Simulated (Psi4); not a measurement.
Run report: SiH$_{2}$S$_{2}$Cl$_{2}$, single-point calculation

The run: single-point calculation of SiH$_{2}$S$_{2}$Cl$_{2}$, SMILES S[Si](S)(Cl)Cl. Method and program: MP2/def2-QZVPP, RHF (Psi4 1.11).

The geometry was optimised with PBE0/def2-TZVP.

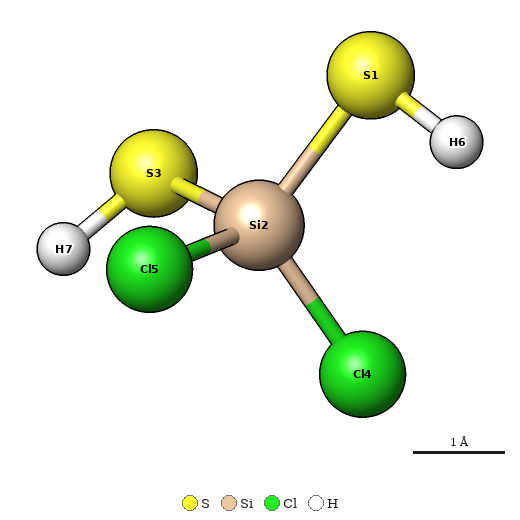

*The input geometry (ball-and-stick view, seen at a tilt; atoms are numbered from 1 in the order of the input).*

Bond lengths as drawn: Cl–Si 2.04 Å, H–S 1.34 Å and S–Si 2.11 Å.

Key numbers:

| quantity | value |
| --- | --- |
| outcome | converged |
| total energy | −2005.380140 hartree |
| SCF energy | −2004.451105 hartree |
| MP2 energy | −2005.380140 hartree |
| correlation energy | −0.929035 hartree |
| basis functions | 410 |
| HOMO of the SCF reference | −10.94 eV |
| LUMO of the SCF reference | 2.42 eV |
| hardware | 2 threads of AMD EPYC (Zen 3), 192 GiB of memory available, shared host |
| wall time | 21 s (CPU time 49 s) |
| peak memory | 1.6 GiB |

Input file (cl2h2s2si.in):
```
memory 4400 MB

molecule molecule1 {
  0 1
  S     -1.440680     0.643206     1.271166
  Si     0.028295     0.013914    -0.107894
  S      1.224090    -1.349666     0.972120
  Cl    -0.870044    -0.809892    -1.749859
  Cl     1.188079     1.540474    -0.819394
  H     -2.327070     0.953448     0.309005
  H      2.303389    -1.141386     0.197894
  symmetry c1
}

set globals {
  reference       rhf
  scf_type        df
  num_frozen_docc 25
}

E, wfn = energy("mp2/def2-QZVPP", return_wfn=True)
```

Command:
```bash
psi4 cl2h2s2si.in cl2h2s2si.out -n 2
```

Log:
```
Psi4 1.11 release

   => Loading Basis Set <=

    Name: DEF2-QZVPP
    Role: ORBITAL
    Keyword: BASIS

         ---------------------------------------------------------
                                   SCF
                              RHF Reference
                        2 Threads,   4196 MiB Core
         ---------------------------------------------------------

  ==> Geometry <==

    Molecular point group: c1
    Full point group: C1

    Geometry (in Angstrom), charge = 0, multiplicity = 1:

       Center              X                  Y                   Z               Mass
    ------------   -----------------  -----------------  -----------------  -----------------
         S           -1.470972884443     0.623919968782     1.397049017441    31.972071174400
         SI          -0.001997884443    -0.005372031218     0.017989017441    27.976926534650
         S            1.193797115557    -1.368952031218     1.098003017441    31.972071174400
         CL          -0.900336884443    -0.829178031218    -1.623975982559    34.968852682000
         CL           1.157786115557     1.521187968782    -0.693510982559    34.968852682000
         H           -2.357362884443     0.934161968782     0.434888017441     1.007825032230
         H            2.273096115557    -1.160672031218     0.323777017441     1.007825032230

  Running in c1 symmetry.

  Rotational constants: A =      0.04469  B =      0.04323  C =      0.04071 [cm^-1]
  Rotational constants: A =   1339.65868  B =   1295.95537  C =   1220.58114 [MHz]
  Nuclear repulsion =  523.488368974188575

  Charge       = 0
  Multiplicity = 1
  Electrons    = 82
  Nalpha       = 41
  Nbeta        = 41

  ==> Algorithm <==

  SCF Algorithm Type is DF.
  DIIS enabled.
  MOM disabled.
  Fractional occupation disabled.
  Guess Type is SAD.
  Energy threshold   = 1.00e-08
  Density threshold  = 1.00e-08
  Integral threshold = 1.00e-12

  ==> Primary Basis <==

  Basis Set: DEF2-QZVPP
    Blend: DEF2-QZVPP
    Number of shells: 130
    Number of basis functions: 410
    Number of Cartesian functions: 500
    Spherical Harmonics?: true
    Max angular momentum: 4

   => Loading Basis Set <=

    Name: (DEF2-QZVPP AUX)
    Role: JKFIT
    Keyword: DF_BASIS_SCF

  ==> Integral Setup <==

  DFHelper Memory: AOs need 0.809 GiB; user supplied 3.073 GiB.
  SCF_SUBTYPE=INCORE selected. In-core MEM_DF algorithm will be used.
  Using in-core AOs.

  ==> MemDFJK: Density-Fitted J/K Matrices <==

    J tasked:                   Yes
    K tasked:                   Yes
    wK tasked:                   No
    Memory [MiB]:              3147
    Algorithm:                 Core
    Schwarz Cutoff:           1E-12
    Mask sparsity (%):       9.1172
    Fitting Condition:        1E-10

   => Auxiliary Basis Set <=

  Basis Set: (DEF2-QZVPP AUX)
    Blend: DEF2-UNIVERSAL-JKFIT
    Number of shells: 202
    Number of basis functions: 676
    Number of Cartesian functions: 815
    Spherical Harmonics?: true
    Max angular momentum: 4

  Minimum eigenvalue in the overlap matrix is 1.6304200486E-04.
  Reciprocal condition number of the overlap matrix is 2.2532139160E-05.
    Using symmetric orthogonalization.

  ==> Pre-Iterations <==

  SCF Guess: Superposition of Atomic Densities via on-the-fly atomic UHF (no occupation information).

   -------------------------
    Irrep   Nso     Nmo
   -------------------------
     A        410     410
   -------------------------
    Total     410     410
   -------------------------

  ==> Iterations <==

                           Total Energy        Delta E     RMS |[F,P]|

   @DF-RHF iter SAD: -2004.27222421412603   -2.00427e+03   0.00000e+00
   @DF-RHF iter   1: -2004.37157409967176   -9.93499e-02   1.14609e-03 ADIIS/DIIS
   @DF-RHF iter   2: -2004.43703527427806   -6.54612e-02   4.40174e-04 ADIIS/DIIS
   @DF-RHF iter   3: -2004.44899904449153   -1.19638e-02   1.09546e-04 ADIIS/DIIS
   @DF-RHF iter   4: -2004.45065898965549   -1.65995e-03   4.38966e-05 DIIS
   @DF-RHF iter   5: -2004.45107458251641   -4.15593e-04   1.18546e-05 DIIS
   @DF-RHF iter   6: -2004.45110306441870   -2.84819e-05   3.10667e-06 DIIS
   @DF-RHF iter   7: -2004.45110477988646   -1.71547e-06   7.41433e-07 DIIS
   @DF-RHF iter   8: -2004.45110487239981   -9.25133e-08   1.77422e-07 DIIS
   @DF-RHF iter   9: -2004.45110488008868   -7.68887e-09   5.03826e-08 DIIS
   @DF-RHF iter  10: -2004.45110488090017   -8.11497e-10   1.58190e-08 DIIS
   @DF-RHF iter  11: -2004.45110488099385   -9.36780e-11   5.44154e-09 DIIS
  Energy and wave function converged.

  ==> Post-Iterations <==

    Orbital Energies [Eh]
    ---------------------

    Doubly Occupied:

       1A   -104.847524     2A   -104.847523     3A    -91.975637
       4A    -91.975636     5A    -68.903378     6A    -10.574486
       7A    -10.574480     8A     -8.979547     9A     -8.979543
      10A     -8.041226    11A     -8.041224    12A     -8.040115
      13A     -8.040114    14A     -8.040087    15A     -8.040086
      16A     -6.660845    17A     -6.660845    18A     -6.660258
      19A     -6.660255    20A     -6.659450    21A     -6.659448
      22A     -6.238229    23A     -4.345580    24A     -4.345372
      25A     -4.345327    26A     -1.138246    27A     -1.103412
      28A     -1.007705    29A     -0.981968    30A     -0.694192
      31A     -0.606165    32A     -0.577322    33A     -0.545885
      34A     -0.538795    35A     -0.526677    36A     -0.492432
      37A     -0.473311    38A     -0.471186    39A     -0.448573
      40A     -0.407289    41A     -0.402023

    Virtual:

      42A      0.088939    43A      0.106354    44A      0.116450
      45A      0.126235    46A      0.133352    47A      0.144553
      48A      0.167016    49A      0.171502    50A      0.188802
      51A      0.197571    52A      0.214178    53A      0.215168
      54A      0.221345    55A      0.233460    56A      0.238447
      57A      0.258400    58A      0.281295    59A      0.297392
      60A      0.313376    61A      0.315686    62A      0.321824
      63A      0.324815    64A      0.336817    65A      0.354750
      66A      0.355487    67A      0.380737    68A      0.386078
      69A      0.386433    70A      0.416988    71A      0.457787
      72A      0.462415    73A      0.480373    74A      0.498995
      75A      0.518225    76A      0.529120    77A      0.543302
      78A      0.552671    79A      0.555316    80A      0.582076
      81A      0.584688    82A      0.594703    83A      0.621780
      84A      0.644438    85A      0.658844    86A      0.663984
      87A      0.671538    88A      0.684860    89A      0.707407
      90A      0.717249    91A      0.720718    92A      0.735305
      93A      0.759805    94A      0.788363    95A      0.819492
      96A      0.833148    97A      0.843085    98A      0.855240
      99A      0.871784   100A      0.872841   101A      0.911909
     102A      0.927293   103A      0.937949   104A      0.957391
     105A      0.986084   106A      1.015444   107A      1.024030
     108A      1.036735   109A      1.062493   110A      1.074291
     111A      1.091385   112A      1.104137   113A      1.107869
     114A      1.156218   115A      1.160699   116A      1.170778
     117A      1.194236   118A      1.204050   119A      1.221861
     120A      1.225514   121A      1.229854   122A      1.245653
     123A      1.268676   124A      1.270971   125A      1.295301
     126A      1.301280   127A      1.305925   128A      1.320137
     129A      1.331256   130A      1.344969   131A      1.357898
     132A      1.364636   133A      1.390878   134A      1.404091
     135A      1.424414   136A      1.433073   137A      1.441655
     138A      1.443694   139A      1.446941   140A      1.464525
     141A      1.466632   142A      1.495894   143A      1.497413
     144A      1.517535   145A      1.524837   146A      1.540204
     147A      1.541635   148A      1.551802   149A      1.569628
     150A      1.574458   151A      1.592671   152A      1.604891
     153A      1.627682   154A      1.631078   155A      1.649798
     156A      1.672567   157A      1.681430   158A      1.686928
     159A      1.705733   160A      1.729255   161A      1.738417
     162A      1.783315   163A      1.816215   164A      1.834790
     165A      1.838060   166A      1.875234   167A      1.905685
     168A      1.942319   169A      1.956194   170A      1.982462
     171A      1.995528   172A      2.018818   173A      2.024287
     174A      2.038215   175A      2.074211   176A      2.115957
     177A      2.144127   178A      2.159861   179A      2.250055
     180A      2.259507   181A      2.283858   182A      2.309341
     183A      2.365142   184A      2.375073   185A      2.391939
     186A      2.397819   187A      2.432545   188A      2.447746
     189A      2.448372   190A      2.493504   191A      2.498806
     192A      2.499123   193A      2.532730   194A      2.563095
     195A      2.567316   196A      2.590451   197A      2.605528
     198A      2.653639   199A      2.668330   200A      2.689854
     201A      2.727220   202A      2.735031   203A      2.750906
     204A      2.803193   205A      2.816606   206A      2.820414
     207A      2.829385   208A      2.857023   209A      2.871412
     210A      2.880020   211A      2.901937   212A      2.909968
     213A      2.927307   214A      2.933414   215A      2.992339
     216A      3.052787   217A      3.054672   218A      3.058558
     219A      3.079908   220A      3.105735   221A      3.120822
     222A      3.164580   223A      3.191155   224A      3.213504
     225A      3.243707   226A      3.280549   227A      3.335504
     228A      3.364442   229A      3.412748   230A      3.420414
     231A      3.440740   232A      3.460093   233A      3.493497
     234A      3.512694   235A      3.525823   236A      3.533420
     237A      3.561721   238A      3.572578   239A      3.592596
     240A      3.604228   241A      3.618373   242A      3.628271
     243A      3.640779   244A      3.663585   245A      3.670031
     246A      3.679257   247A      3.692013   248A      3.721441
     249A      3.738535   250A      3.759030   251A      3.760490
     252A      3.782111   253A      3.787321   254A      3.823359
     255A      3.838821   256A      3.839821   257A      3.861509
     258A      3.899394   259A      3.900515   260A      3.929064
     261A      3.940685   262A      3.944631   263A      3.945258
     264A      3.950587   265A      3.956385   266A      3.986695
     267A      3.991752   268A      3.991786   269A      3.995380
     270A      4.002645   271A      4.025916   272A      4.028298
     273A      4.051160   274A      4.053591   275A      4.103139
     276A      4.118756   277A      4.138281   278A      4.180311
     279A      4.189534   280A      4.190714   281A      4.223176
     282A      4.256486   283A      4.259266   284A      4.285706
     285A      4.304531   286A      4.318756   287A      4.327050
     288A      4.341706   289A      4.353765   290A      4.358050
     291A      4.380469   292A      4.397173   293A      4.408584
     294A      4.411636   295A      4.448381   296A      4.465080
     297A      4.485313   298A      4.500959   299A      4.522940
     300A      4.554863   301A      4.569707   302A      4.631398
     303A      4.646657   304A      4.658633   305A      4.676185
     306A      4.683587   307A      4.720220   308A      4.755638
     309A      4.832536   310A      5.054004   311A      5.064402
     312A      5.070329   313A      5.092431   314A      5.119074
     315A      5.133262   316A      5.167640   317A      5.387219
     318A      5.393251   319A      5.821056   320A      6.092469
     321A      6.135177   322A      6.140430   323A      6.161646
     324A      6.198863   325A      6.273043   326A      6.553236
     327A      6.613291   328A      6.636645   329A      6.659358
     330A      6.696462   331A      6.715139   332A      6.751974
     333A      6.885376   334A      6.887830   335A      7.133991
     336A      7.135943   337A      7.200779   338A      7.227224
     339A      7.265682   340A      7.269339   341A      7.799861
     342A      7.891338   343A      8.304087   344A      8.312969
     345A      8.329290   346A      8.348412   347A      8.373295
     348A      8.379284   349A      8.551242   350A      8.574235
     351A      8.845215   352A      8.846819   353A      8.945694
     354A      8.959533   355A      9.082841   356A      9.142370
     357A      9.167290   358A      9.170527   359A      9.259019
     360A      9.264422   361A      9.371737   362A      9.376824
     363A      9.397277   364A      9.428475   365A      9.512107
     366A      9.534456   367A      9.650451   368A      9.666272
     369A     11.050425   370A     11.053157   371A     11.314502
     372A     11.331485   373A     11.341781   374A     11.346337
     375A     11.446643   376A     11.453719   377A     11.470075
     378A     11.485551   379A     11.618189   380A     11.639754
     381A     13.117771   382A     13.331714   383A     13.333876
     384A     17.302806   385A     25.411183   386A     25.500575
     387A     29.801088   388A     29.843865   389A     30.021922
     390A     30.052050   391A     30.277086   392A     30.325320
     393A     30.413604   394A     30.445718   395A     43.277034
     396A     43.280926   397A     43.288118   398A     43.292833
     399A     43.346067   400A     43.346655   401A     59.387252
     402A     85.708512   403A     85.791135   404A    100.216451
     405A    100.256531   406A    319.885160   407A    455.426512
     408A    455.561326   409A    530.451268   410A    530.515023

    Final Occupation by Irrep:
              A
    DOCC [    41 ]
    NA   [    41 ]
    NB   [    41 ]

  @DF-RHF Final Energy: -2004.45110488099385

   => Energetics <=

    Nuclear Repulsion Energy =            523.4883689741885746
    One-Electron Energy =               -3816.7761545181283509
    Two-Electron Energy =                1288.8366806629458097
    Total Energy =                      -2004.4511048809938529

Computation Completed

Properties will be evaluated at   0.000000,   0.000000,   0.000000 [a0]

Properties computed using the SCF density matrix

 Multipole Moments:

 ------------------------------------------------------------------------------------
     Multipole            Electronic (a.u.)      Nuclear  (a.u.)        Total (a.u.)
 ------------------------------------------------------------------------------------

 L = 1.  Multiply by 2.5417464519 to convert [e a0] to [Debye]
 Dipole X            :          0.3317997           -0.3220330            0.0097667
 Dipole Y            :          0.8918579           -0.8656128            0.0262451
 Dipole Z            :         -2.9868316            2.8989635           -0.0878681
 Magnitude           :                                                    0.0922226

 ------------------------------------------------------------------------------------

	total time  =         14 seconds =       0.23 minutes

  //>>>>>>>>>>>>>>>>>>>>>>>>>>>>>>>>>>>//
  //               DFMP2               //
  //<<<<<<<<<<<<<<<<<<<<<<<<<<<<<<<<<<<//

   => Loading Basis Set <=

    Name: (DEF2-QZVPP AUX)
    Role: RIFIT
    Keyword: DF_BASIS_MP2

	 --------------------------------------------------------
	                          DF-MP2
	      2nd-Order Density-Fitted Moller-Plesset Theory
	              RMP2 Wavefunction,   2 Threads

	 --------------------------------------------------------

   => Auxiliary Basis Set <=

  Basis Set: (DEF2-QZVPP AUX)
    Blend: DEF2-QZVPP-RI
    Number of shells: 237
    Number of basis functions: 947
    Number of Cartesian functions: 1252
    Spherical Harmonics?: true
    Max angular momentum: 5

	 --------------------------------------------------------
	                 NBF =   410, NAUX =   947
	 --------------------------------------------------------
	   CLASS    FOCC     OCC    AOCC    AVIR     VIR    FVIR
	   PAIRS      25      41      16     369     369       0
	 --------------------------------------------------------

	-----------------------------------------------------------
	 ==================> DF-MP2 Energies <====================
	-----------------------------------------------------------
	 Reference Energy          =   -2004.4511048809938529 [Eh]
	 Singles Energy            =      -0.0000000000000000 [Eh]
	 Same-Spin Energy          =      -0.2214688045226706 [Eh]
	 Opposite-Spin Energy      =      -0.7075659737126794 [Eh]
	 Correlation Energy        =      -0.9290347782353501 [Eh]
	 Total Energy              =   -2005.3801396592291439 [Eh]
	-----------------------------------------------------------
	 ================> DF-SCS-MP2 Energies <==================
	-----------------------------------------------------------
	 SCS Same-Spin Scale       =       0.3333333333333333 [-]
	 SCS Opposite-Spin Scale   =       1.2000000000000000 [-]
	 SCS Same-Spin Energy      =      -0.0738229348408902 [Eh]
	 SCS Opposite-Spin Energy  =      -0.8490791684552152 [Eh]
	 SCS Correlation Energy    =      -0.9229021032961054 [Eh]
	 SCS Total Energy          =   -2005.3740069842899629 [Eh]
	-----------------------------------------------------------

	total time  =          5 seconds =       0.08 minutes

    Psi4 run time: 0:00:19.49
```

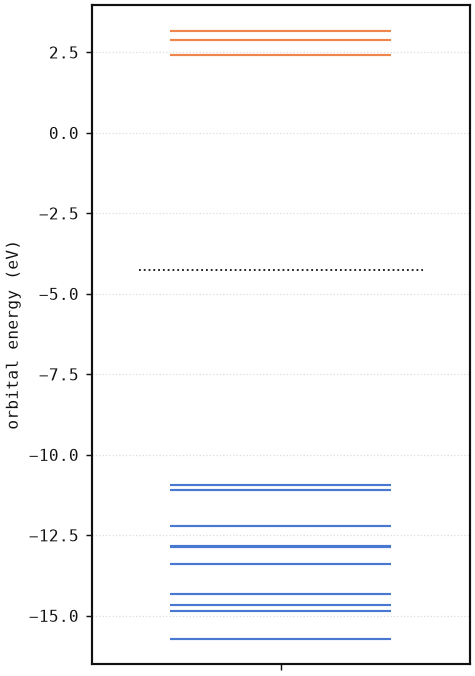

*Orbital energies near the frontier (SCF reference); the dotted line parts filled from empty levels, and levels within 0.02 eV of each other stand side by side.*

Highest filled −10.94 eV, lowest empty 2.42 eV, 13.36 eV apart.
